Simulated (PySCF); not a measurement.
# Single-point calculation, with input and output: NdH6O6 (charge +2)

The run: single-point calculation of NdH6O6, charge +2. Method and program: RKS r2SCAN, Nd lcecp-1-SVP with ECP49, O def2-SVP, H def2-SVP; non-relativistic Hamiltonian with a scalar-relativistic core potential; density fitting; C-PCM eps 78.36 (PySCF 2.14.0).

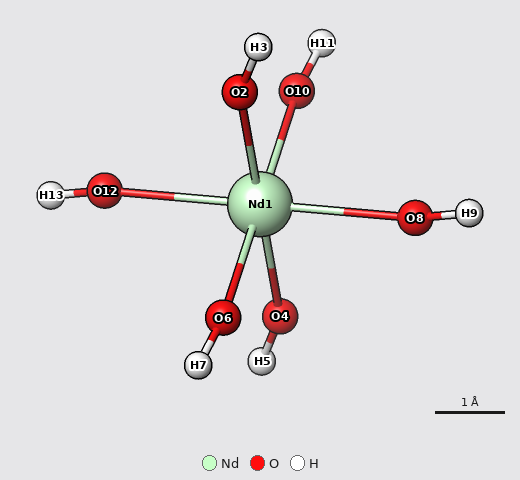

The structure as given in the input (ball-and-stick view, seen at a tilt; atoms are numbered from 1 in the order of the input). Sticks mark near contacts.

## Input file
```python
mol = gto.M(atom='''
Nd     0.00000     0.00000     0.00000
O      0.02123     0.06739     2.33139
H     -0.04752     0.46777     3.20423
O     -0.02123    -0.06739    -2.33139
H      0.04752    -0.46777    -3.20423
O      2.32489    -0.10287    -0.00592
H      3.26464    -0.30341    -0.05446
O      0.10075     2.33040    -0.09485
H      0.28316     3.22191     0.21964
O     -2.32489     0.10287     0.00592
H     -3.26464     0.30341     0.05446
O     -0.10075    -2.33040     0.09485
H     -0.28316    -3.22191    -0.21964''',
    basis={'Nd': 'lcecp-1-SVP', 'O': 'def2-SVP', 'H': 'def2-SVP'},
    ecp={'Nd': 'lcecp-1-SVP'},
    charge=2, spin=0)
mf = dft.RKS(mol, xc='R2SCAN')
mf.grids.atom_grid = (50, 194)  # f atoms: at least (60, 302), unpruned
mf = mf.density_fit()  # Nd AutoAux, O def2-universal-JKFIT, H def2-universal-JKFIT
mf = mf.PCM(); mf.with_solvent.method = 'C-PCM'; mf.with_solvent.eps = 78.36
mf.conv_tol = 1e-08; mf.max_cycle = 66
mf.kernel(dm0)
```

The script is an equivalent of the set-up of the self-consistent field. The run itself was carried out by a driver, which started from the orbitals of the step before it where there was one and computed the further properties.

Launched with:
```bash
OMP_NUM_THREADS=4 python <driver script>
```

## Output
```
RuntimeError: Electron number 63 and spin 0 are not consistent
Note mol.spin = 2S = Nalpha - Nbeta, not 2S+1
```

## Outcome

| quantity | value |
| --- | --- |
| outcome | refused by the program |
| hardware | 4 threads of Arm Neoverse V1, 24 GiB of memory available, shared host |

## Diagnosis

Some settings of this run were drawn to be unusual or wrong. The program refused the input: “Electron number 63 and spin 0 are not consistent Note mol.spin = 2S = Nalpha - Nbeta, not 2S+1”
